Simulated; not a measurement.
## Gap series from Al(111) / 3.5 Å vacuum / Al(111)

The current across several gaps between the same faces, first Al(111) / 3.5 Å vacuum / Al(111).

Method: plane-wave DFT, r2SCAN, PAW files; density and current solved under bias between two reservoirs (Landauer), atoms on ideal sites.

## (1) Set-up

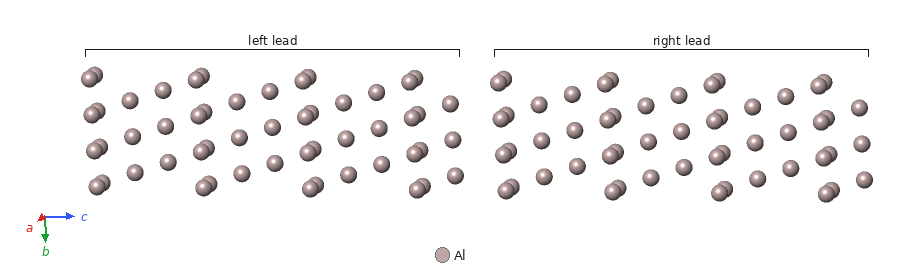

Start, viewed from the side, with the c axis across the page; aluminium light grey. 1×3×1 cells are drawn. Some periodic images of atoms are drawn too.

The cell holds 22 atoms: 22 Al. Its edges and angles: a = 2.862 Å, b = 2.862 Å, c = 64.242 Å, α = 90.0°, β = 90.0°, γ = 120.0°. It derives from Al. Regions: left lead, 11 atoms (11 Al); right lead, 11 atoms (11 Al). Vacuum lies along c.

## (2) Gap of 3.5 Å

The density is solved on a 8×8 mesh with one point along the slab's normal, since vacuum closes the cell; the transmission takes a finer 18×18 mesh, because tunnelling weighs small parts of the zone. The current is taken at 300 K, and the energy step of 0.036 eV resolves that Fermi function; the density is filled with the wider smearing of 0.1 eV, which the coarser mesh needs. The outer part of each lead acts as a reservoir.

File input.yaml:

```yaml
crystal:
  lattice:
    - [2.862347037, 0.0, 0.0]
    - [-1.4311735185, 2.4788652485, 0.0]
    - [0.0, 0.0, 64.2419313834]
  atoms:
    - { symbol: Al, position: [0.0, 0.0, 0.1089631001] }
    - { symbol: Al, position: [0.3333333333, 0.6666666667, 0.1453427126] }
    - { symbol: Al, position: [0.6666666667, 0.3333333333, 0.1817223251] }
    - { symbol: Al, position: [0.0, 0.0, 0.2181019376] }
    - { symbol: Al, position: [0.3333333333, 0.6666666667, 0.2544815501] }
    - { symbol: Al, position: [0.6666666667, 0.3333333333, 0.2908611625] }
    - { symbol: Al, position: [0.0, 0.0, 0.327240775] }
    - { symbol: Al, position: [0.3333333333, 0.6666666667, 0.3636203875] }
    - { symbol: Al, position: [0.6666666667, 0.3333333333, 0.4] }
    - { symbol: Al, position: [0.0, 0.0, 0.4363796125] }
    - { symbol: Al, position: [0.3333333333, 0.6666666667, 0.472759225] }
    - { symbol: Al, position: [0.0, 0.0, 0.527240775] }
    - { symbol: Al, position: [0.3333333333, 0.6666666667, 0.5636203875] }
    - { symbol: Al, position: [0.6666666667, 0.3333333333, 0.6] }
    - { symbol: Al, position: [0.0, 0.0, 0.6363796125] }
    - { symbol: Al, position: [0.3333333333, 0.6666666667, 0.672759225] }
    - { symbol: Al, position: [0.6666666667, 0.3333333333, 0.7091388375] }
    - { symbol: Al, position: [0.0, 0.0, 0.7455184499] }
    - { symbol: Al, position: [0.3333333333, 0.6666666667, 0.7818980624] }
    - { symbol: Al, position: [0.6666666667, 0.3333333333, 0.8182776749] }
    - { symbol: Al, position: [0.0, 0.0, 0.8546572874] }
    - { symbol: Al, position: [0.3333333333, 0.6666666667, 0.8910368999] }
kpoints:
  mp_grid: { grid: [8, 8, 1] }
hamiltonian:
  xc: r2scan
scf:
  occupations: { method: fermi_dirac, width: 0.1 }
  max_iter: 80
output:
  current_voltage:
    leads: [[4, 5], [15, 16]]
    bias: [0.25, 0.5, 1.0]
    kmesh: [18, 18]
    de: 0.036
    electrode_ends: [10, 11]
  write_potential: true
  write_density: true
  volumetric_format: npy
  elf: true
```

Command:

```sh
$ dft run input.yaml --threads 8 --pin off --max-ram 14336MiB --backend cpu --events-out ev --progress --plain --runs-dir out
```

Numbers of over 12 decimals in the logs are rounded to 6 here.

The log of the run:

```text
Engine: dft, aarch64-unknown-linux-gnu
Pseudopotentials: kind: paw
Pseudopotential: Al, paw, valence charge 3, recommended cutoff 500 eV (meta_gga), Al.paw
Functional definition: r2SCAN
  parameter k0 = 0.174
  parameter k1 = 0.065
  parameter a1 = 4.9479
  exchange = r2scan_x(k0 = k0, k1 = k1, a1 = a1)
  correlation = r2scan_c
Crystal: 22 atoms, lattice volume = 455.820 Å³
Basis set: ecut = 500 eV, 11479 PW (Γ), exchange–correlation on 96×96×1920 points (64 copies of the dense FFT grid, shifted against one another)
Bands: 55, of which v1, the nominal top of the filled ones, is band 33 counted from 1 (32 counted from 0)
Symmetry: 12 space group operations
Space group: P-3m1 (ITA 164), of the structure as read, at distance tolerance 7.7e-5 Å
k-points: 10 of 64
Non-local potential: Al, projectors of the file, l = 0: 2, l = 1: 2, l = 2: 1
PAW form: soft (Blöchl's): semilocal exchange-correlation on the pseudo side does not see the compensation charge
PAW frozen core: Al, regenerated for the run's functional (the file was generated under x = pbe(κ = 0.804, μ = 0.219515), c = pbe(β = 0.066725))
PAW one-centre angular grid: Al, 302 points (default); XC on 160 Gauss nodes
Initial density: superposition of atomic densities (neutral atoms: chi_scale 0, normalization atom), corrected by the library's trained network
Initial wavefunctions: pseudopotential atomic-orbital guess
Functional: x = r2scan, c = r2scan; τ floored in thin density (d = 2e-4 eV/Å³)
SCF iter   1: F=—  HF=-11887.380268 eV  |F-HF|=—  |Δ(HF+E_count)|=         —  Δρ=3.44e-3  dr2=5.36e-1  dr2_τ=8.76e-2  ethr=1.77e-3  ⟨swp⟩=12.5  Hψ=3768  notcnv=0  defer=26
preconditioner: auto → LDOS  [metal: Δε(μ)=0.035 eV  Ē_g=7.559 eV  σ=0.100 eV  W_gap=0.09  n_scr=40 (ndim 8)  ℏωp=14.1 eV  f_vac=0.150  D(μ)=8.60/eV (n_scr^D=36)  β→1.0]
SCF iter   2: F=—  HF=-11887.528275 eV  |F-HF|=—  |Δ(HF+E_count)|=   1.48e-1  Δρ=1.06e-3  dr2=8.72e-3  dr2_τ=6.30e-5  ethr=8.13e-4  ⟨swp⟩=2.9  Hψ=816  notcnv=0  defer=74
SCF iter   3: F=—  HF=-11887.531724 eV  |F-HF|=—  |Δ(HF+E_count)|=   3.45e-3  Δρ=3.40e-4  dr2=9.02e-4  dr2_τ=3.31e-6  ethr=1.32e-5  ⟨swp⟩=2.2  Hψ=893  notcnv=0  defer=73
SCF iter   4: F=—  HF=-11887.531800 eV  |F-HF|=—  |Δ(HF+E_count)|=   7.57e-5  Δρ=9.25e-5  dr2=1.40e-4  dr2_τ=4.35e-7  ethr=1.37e-6  ⟨swp⟩=2.7  Hψ=947  notcnv=0  defer=73
SCF iter   5: F=—  HF=-11887.531795 eV  |F-HF|=—  |Δ(HF+E_count)|=   5.02e-6  Δρ=1.95e-5  dr2=4.92e-6  dr2_τ=2.06e-8  ethr=2.11e-7  ⟨swp⟩=2.3  Hψ=733  notcnv=0  defer=73
SCF iter   6: F=—  HF=-11887.531792 eV  |F-HF|=—  |Δ(HF+E_count)|=   3.33e-6  Δρ=5.47e-6  dr2=1.79e-7  dr2_τ=5.79e-10  ethr=7.46e-9  ⟨swp⟩=2.2  Hψ=825  notcnv=0  defer=73
SCF iter   7: F=-11887.531792 eV  HF=-11887.531792 eV  |F-HF|=3.20e-9  |Δ(HF+E_count)|=   1.76e-7  Δρ=1.24e-6  dr2=1.54e-8  dr2_τ=6.23e-11  ethr=1.52e-10  ⟨swp⟩=29.0  Hψ=3965  notcnv=0
SCF 1 converged in 7 iterations: F = -11887.531792 eV  dr2 = 1.54e-8
  greatest PAW one-centre occupation: 0.454 electrons in one spin orbital (limit 2), on the Al atom at site 21 (counted from 0), in its partial waves of l = 0
bias +0 V, iteration  1: dr2 1.36e-1 eV, mean Fermi level 5.5125 eV
bias +0 V, iteration  2: dr2 9.43e-4 eV, mean Fermi level 5.5079 eV
bias +0 V, iteration  3: dr2 3.26e-5 eV, mean Fermi level 5.5071 eV
bias +0 V, iteration  4: dr2 1.83e-6 eV, mean Fermi level 5.5070 eV
bias +0 V, iteration  5: dr2 1.65e-7 eV, mean Fermi level 5.5069 eV
bias +0 V, iteration  6: dr2 6.00e-9 eV, mean Fermi level 5.5069 eV
bias +0.25 V, iteration  1: dr2 1.23e1 eV, mean Fermi level 5.5085 eV
bias +0.25 V, iteration  2: dr2 3.63e-1 eV, mean Fermi level 5.5087 eV
bias +0.25 V, iteration  3: dr2 2.42e-3 eV, mean Fermi level 5.5084 eV
bias +0.25 V, iteration  4: dr2 1.79e-6 eV, mean Fermi level 5.5087 eV
bias +0.25 V, iteration  5: dr2 6.87e-6 eV, mean Fermi level 5.5087 eV
bias +0.25 V, iteration  6: dr2 1.58e-6 eV, mean Fermi level 5.5087 eV
bias +0.25 V, iteration  7: dr2 1.53e-7 eV, mean Fermi level 5.5087 eV
bias +0.25 V, iteration  8: dr2 6.68e-9 eV, mean Fermi level 5.5087 eV
bias +0.5 V, iteration  1: dr2 1.19e1 eV, mean Fermi level 5.5111 eV
bias +0.5 V, iteration  2: dr2 2.05e-1 eV, mean Fermi level 5.5116 eV
bias +0.5 V, iteration  3: dr2 1.24e-3 eV, mean Fermi level 5.5104 eV
bias +0.5 V, iteration  4: dr2 5.90e-5 eV, mean Fermi level 5.5112 eV
bias +0.5 V, iteration  5: dr2 8.03e-6 eV, mean Fermi level 5.5112 eV
bias +0.5 V, iteration  6: dr2 1.48e-6 eV, mean Fermi level 5.5113 eV
bias +0.5 V, iteration  7: dr2 3.30e-8 eV, mean Fermi level 5.5113 eV
bias +1 V, iteration  1: dr2 5.46e1 eV, mean Fermi level 5.5196 eV
bias +1 V, iteration  2: dr2 1.77e0 eV, mean Fermi level 5.5169 eV
bias +1 V, iteration  3: dr2 2.49e-2 eV, mean Fermi level 5.5128 eV
bias +1 V, iteration  4: dr2 3.93e-4 eV, mean Fermi level 5.5143 eV
bias +1 V, iteration  5: dr2 4.83e-5 eV, mean Fermi level 5.5144 eV
bias +1 V, iteration  6: dr2 8.05e-6 eV, mean Fermi level 5.5147 eV
bias +1 V, iteration  7: dr2 4.00e-7 eV, mean Fermi level 5.5147 eV
bias +1 V, iteration  8: dr2 3.81e-8 eV, mean Fermi level 5.5147 eV
transmission: 117 of 1147 steps passed
transmission: 241 of 1147 steps passed
[...]
transmission: 1147 of 1147 steps passed
WARN: The output density's exchange-correlation potential varies sharply where the density is thin. Do not read a vacuum level from v_tot or v_xc, or from such a field of the output density. On a cell that repeats whose density bears no net charge and no dipole along the vacuum's axis use v_es (v_loc + v_h of the components); under efield.dipole_correction with no amplitude use v_es + v_field, which holds any externa [...]
SCF converged after 7 iterations
Free energy (F): -11887.531792 eV
Harris-Foulkes:  -11887.531792 eV  (|F-HF|=3.20e-9)
Internal energy: -11887.253310 eV  (E = F + TS)
E sigma→0 (E₀):  -11887.392551 eV
Entropy (-TS):   -0.278482 eV (-12.658 meV/atom)
Fermi energy:    5.502698 eV
--- Per-component energies (eV) ---
  E_band       = 63.237580
  E_kinetic    = 496.691418
  E_local      = -17659.357478  (includes V_loc(G=0)·N_el)
  E_nonlocal   = 210.263849
  E_hartree    = 8869.670574
  E_xc         = -801.587207
  E_vxc        = -676.933209  (∫ρ·V_xc dr)
  E_paw        = -10406.774110  (= ΣΔE_a)
  E_vpaw       = -73.456117  (= ΣTr[D̂ρ^β])
  E_aug_tail   = -0.000017  (compensation charges beyond the density's cutoff)
  E_vtau       = 26.694308  (kinetic-family band-sum trace: ∫τ·v_τ [+ j·A + Jᵃ·Aᵃ] dr)
  E_ewald      = 7405.162039
  E_core_change = -1.322377  (= ΣΔE_core)
  E_smearing   = -0.278482  (= −TS)
  E_closure    = -0.000000  (closes the sum)
  Σ components = -11887.531792   (vs F -11887.531792, Δ=0.00e0)
--- Band table (eV; the first three rows and the last of 10) ---
  k-point 0: bands = [... 29 lower, 5.4706, 6.4079, 6.9267, 7.8273, 8.3594, 9.0742, 9.5766, 9.7814, ... 18 higher]
  k-point 1: bands = [... 29 lower, 5.8293, 6.7599, 7.2735, 8.1655, 8.6920, 9.4123, 9.9049, 10.1225, ... 18 higher]
  k-point 2: bands = [... 29 lower, 6.6999, 7.2996, 7.5144, 7.8117, 7.9695, 8.2095, 8.2290, 8.3413, ... 18 higher]
  k-point 9: bands = [... 29 lower, 4.1477, 4.2632, 4.3055, 4.3578, 4.4077, 4.5876, 4.5891, 4.8273, ... 18 higher]
--- Current–voltage curve ---
  leads      : [4, 5] from 7.00 to 30.37 and [15, 16] from 33.87 to 57.24 Å, reservoirs outside 21.87 and 42.37
  electrodes : end at 30.37 and 33.87 Å
  density    : 90 bands, filled at a thermal energy of 1.000e-1 eV; current at 300 K
  bias (V)   current (A)   every other point   every other energy   edges, levels   drop (V)   electrons moved   misfit (meV)   iterations
        +0      0.0000e0            0.0000e0             0.0000e0        0.0000e0     +0.000            0.00e0           14.2   6
     +0.25     1.1132e-5           1.0467e-5            1.1133e-5      1.3575e-10     +0.127           2.84e-3           21.6   8
      +0.5     2.2041e-5           2.1398e-5            2.2052e-5       1.2999e-9     +0.258           5.76e-3           29.9   7
        +1     4.4170e-5           4.3182e-5            4.4168e-5       3.0897e-9     +0.545           1.22e-2           43.7   8
  At 0 V the conductance is 4.5408e-5 S, 6.3997e14 S/m².
```

Elapsed: 2.3 min, on 8 threads of Arm Neoverse V2, shared host; peak memory 4.5 GiB.

Reading the cycles: dr2 is the Hartree energy of the density residual (eV), the measure of convergence; HF is the Harris–Foulkes estimate of the energy, which meets the free energy F at convergence.

This step gave:

```yaml
free_energy: -11887.5318 eV
energy_at_zero_smearing: -11887.3926 eV
fermi_energy: 5.503 eV
conductance_at_0_v: 6.40e14 S/m²
conductance_at_0_v_per_cell: 0.5861 G₀
current_at_0p25_v: 1.11e-5 A
voltage_drop_at_0p25_v: 0.1274 V
current_at_0p5_v: 2.20e-5 A
voltage_drop_at_0p5_v: 0.2582 V
current_at_1_v: 4.42e-5 A
voltage_drop_at_1_v: 0.5450 V
cell_area: 7.095 Å²
i_v_at_the_lowest_positive_bias_per_cell: 0.5747 G₀
```

Cell area 7.095 Å². The current through one cell, I by bias:

```
bias (V)  current through one cell, I (μA)
   0.000                                 0
   0.250                              11.1
   0.500                              22.0
   1.000                              44.2
```

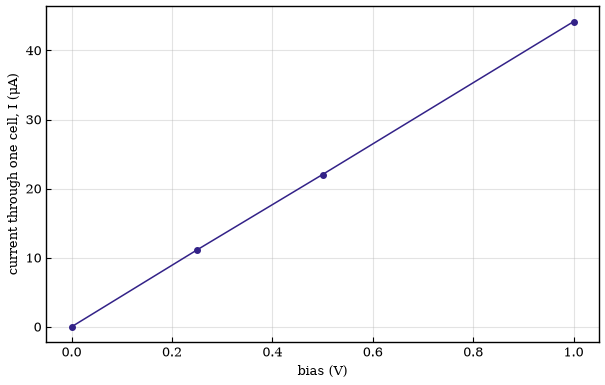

Current through one cell, I against bias.

Curves for up to five of the biases; the window between the two Fermi levels is ±V/2. The transmission per spin, zone mean by energy, zero at the mean Fermi level; read off at these points:

```
energy (eV)    0 V  0.25 V  0.5 V    1 V
      -0.70      -       -      -  0.568
      -0.65      -       -      -  0.580
      -0.60      -       -      -  0.555
      -0.50      -       -  0.611  0.562
      -0.40      -       -  0.582  0.554
      -0.30      -   0.591  0.573  0.571
      -0.25  0.605   0.593  0.579  0.591
      -0.22  0.594   0.577  0.573  0.597
      -0.20  0.583   0.569  0.567  0.594
      -0.10  0.559   0.564  0.565  0.570
      -0.07  0.577   0.592  0.587  0.562
       0.00  0.590   0.566  0.558  0.543
       0.04  0.589   0.577  0.554  0.553
       0.10  0.591   0.581  0.567  0.555
       0.18  0.601   0.601  0.585  0.558
       0.20  0.597   0.594  0.586  0.558
       0.30      -   0.601  0.601  0.577
       0.40      -       -  0.603  0.586
       0.50      -       -  0.631  0.603
       0.60      -       -      -  0.621
       0.70      -       -      -  0.646
```

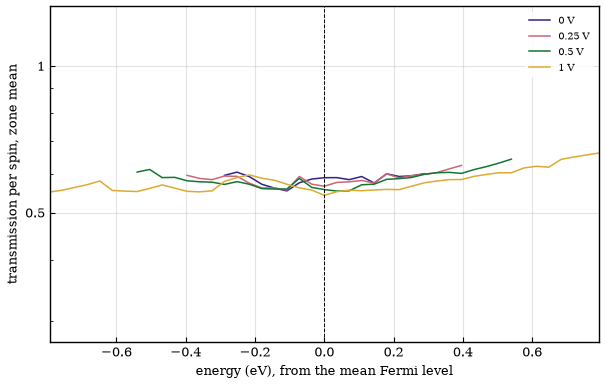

Transmission per spin, zone mean, plotted against energy.

The open channels of the leads at 0 V, zone mean by energy, zero at the Fermi level:

```
energy (eV)  channels left  channels right
     -0.288           1.21            1.21
     -0.252           1.21            1.21
     -0.216           1.23            1.23
     -0.180           1.19            1.19
     -0.144           1.17            1.17
     -0.108           1.15            1.15
     -0.072           1.15            1.15
     -0.036           1.30            1.30
      0.000           1.30            1.30
      0.036           1.34            1.34
      0.072           1.34            1.34
      0.108           1.30            1.30
      0.144           1.30            1.30
      0.180           1.30            1.30
      0.216           1.30            1.30
      0.252           1.30            1.30
      0.288           1.37            1.37
```

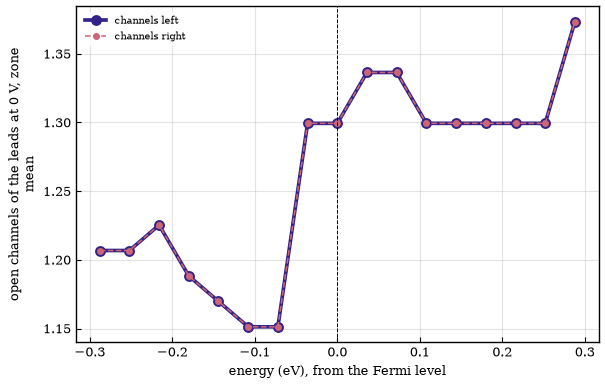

Open channels of the leads at 0 V, zone mean, plotted against energy.

Table of Hartree potential energy less that at 0 V, planar mean by z:

```
z (Å)  0.25 V (eV)  0.5 V (eV)  1 V (eV)
    5        0.103       0.204     0.445
   10        0.122       0.239     0.483
   15        0.100       0.199     0.407
   20       0.0778       0.154     0.306
   25       0.0676       0.139     0.284
   30       0.0626       0.126     0.246
   35      -0.0524      -0.103    -0.219
   40      -0.0578      -0.115    -0.251
   45      -0.0655      -0.132    -0.284
   50       -0.105      -0.206    -0.429
   55       -0.121      -0.239    -0.491
   60       -0.104      -0.212    -0.428
```

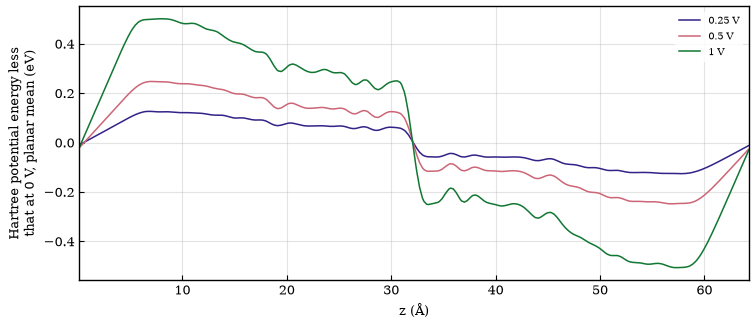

Hartree potential energy less that at 0 V, planar mean against z.

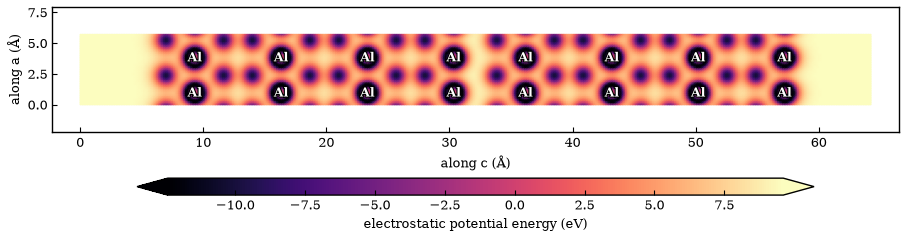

Electrostatic potential energy in the ca plane at fractional y = 0.667, with atoms of Al within 0.2 Å of it. With pseudopotentials it is smooth inside the atoms' cores, unlike the true potential.

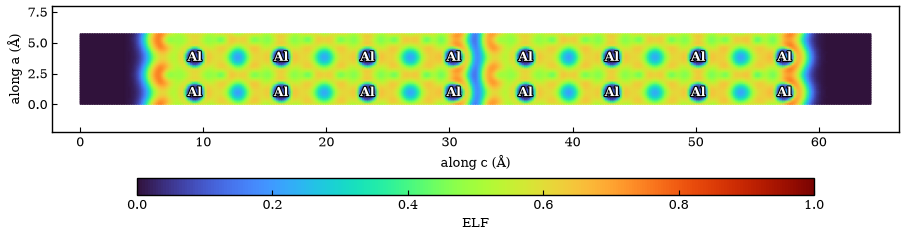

ELF in the ca plane at fractional y = 0.667, with atoms of Al within 0.2 Å of it. It is the smooth field of the valence electrons, not physical close to the nuclei.

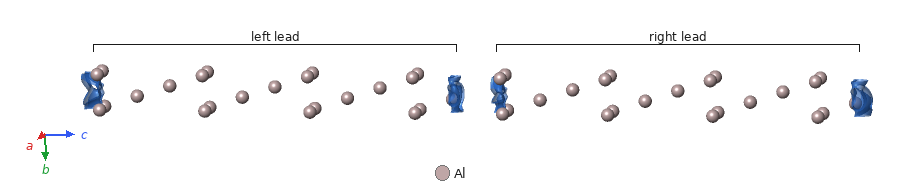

Surface of ELF = 0.68.

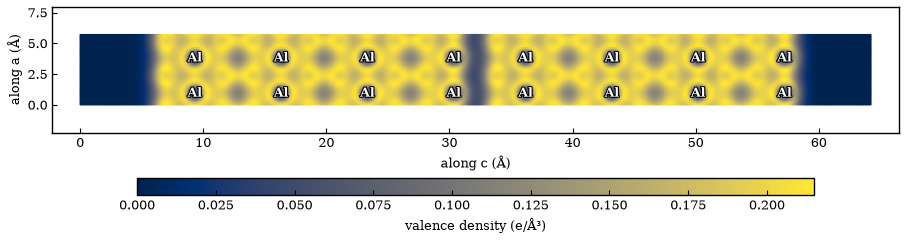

Valence density in the ca plane at fractional y = 0.667, with atoms of Al within 0.2 Å of it. It is the smooth field of the valence electrons, not physical close to the nuclei.

I/V at 0.25 V is 0.5747 G0 per cell.

By hand: at 1 V the transmission averages 0.570 per spin between −V/2 and V/2, so I ≈ G0 T V = 7.748×10⁻⁵ S × 0.570 × 1 V = 4.4e-5 A, against 4.4e-5 A from the program's sum.

[end of part 1 of 2]

[Logs are printed without paths, hosts, clocks, repeated set-up lines and the standing remarks that a program may print on its own settings, such as how far it seeks lower states.]

[Hosts, paths, dates, database ids (printed as entryN), source tags and the programs' standing remarks are cut or masked in the printed files.]
